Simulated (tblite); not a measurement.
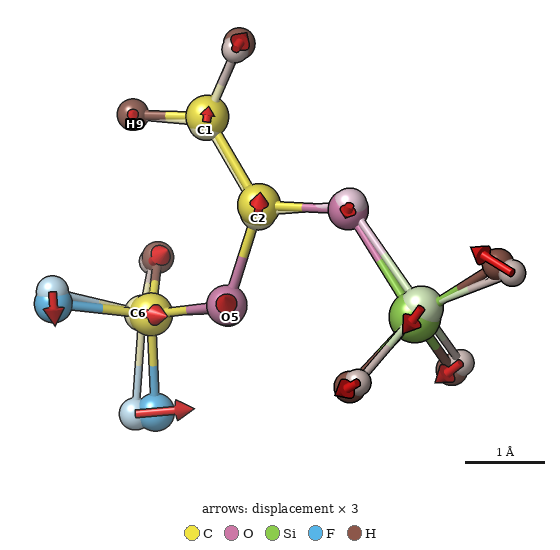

This is a relaxation of C3H6F2O2Si. The starting structure is drawn faded, the final one solid; red arrows show the displacements, 3 times their true length. The two geometries are superimposed by the best rigid fit.

The picture is a ball-and-stick view, seen at a tilt.

The calculation used GFN2-xTB geometry optimisation, gas phase (tblite 0.8.0). 

Q: What did the optimiser do to the structure, and how much energy did it gain?

A: After 51 geometry steps the energy has fallen by 0.437 eV. The largest move after the best rigid fit is that of an F atom, 0.26 Å. By element the largest moves are F 0.26 Å, H 0.25 Å, C 0.16 Å, Si 0.16 Å, O 0.15 Å. Near-neighbour distances that change, for instance: C–O 1.405 → 1.318 Å, C–O 1.422 → 1.348 Å, H–Si 1.497 → 1.459 Å, H–Si 1.478 → 1.455 Å. Bond angles that change, for instance: O–Si–H 109.5° → 96.8°, C–C–O 115.8° → 124.1°, O–C–O 118.7° → 110.9°.

Time and hardware: the GFN2-xTB geometry optimisation behind this (14 atoms in its input) took 0.98 s of wall time on one thread of Intel Xeon at 2.5 GHz, with a peak memory of 0.18 GiB. The host was shared, so the time is rough.
